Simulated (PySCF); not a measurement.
```xyz
10
charge 0, multiplicity 1
Ge   -1.6402    1.2738    0.3058
O    -0.1525    0.3818    0.3337
Si    1.1480    0.0476   -0.6791
Se    2.3225   -1.3229    0.8605
H    -2.3151    0.2337    1.0852
H    -2.1195    0.8798   -1.1336
H    -1.4692    2.7451    0.7014
H     0.5162   -0.6044   -1.7955
H     2.0488    1.1425   -0.9116
H     0.9955   -1.8345    0.7882
```

Geometry: a frame of a GFN2-xTB molecular-dynamics simulation, not a minimum.

Work out the structure from the coordinates.

It has 10 atoms: 1 germanium, 6 hydrogen, 1 oxygen, 1 selenium and 1 silicon (GeH6OSeSi). Its SMILES string is `[GeH3][O][SiH2][SeH]`. Among its groups: Si–H bond, Si–O bond. Coordination, clear cases only: 1 O bent; 1 Si tetrahedral; 1 Se bent.

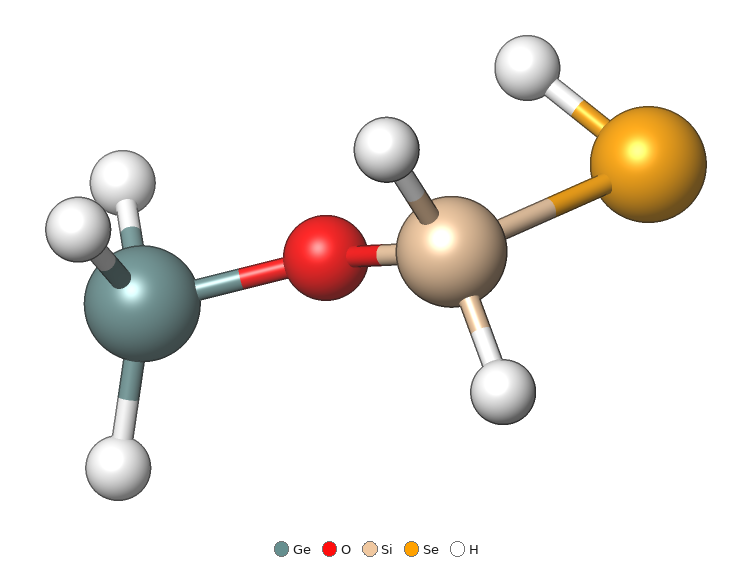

The PBE0/pcSseg-1 NMR shielding run behind this (10 atoms in its input) took 49 s of wall time on one thread (processor not recorded).
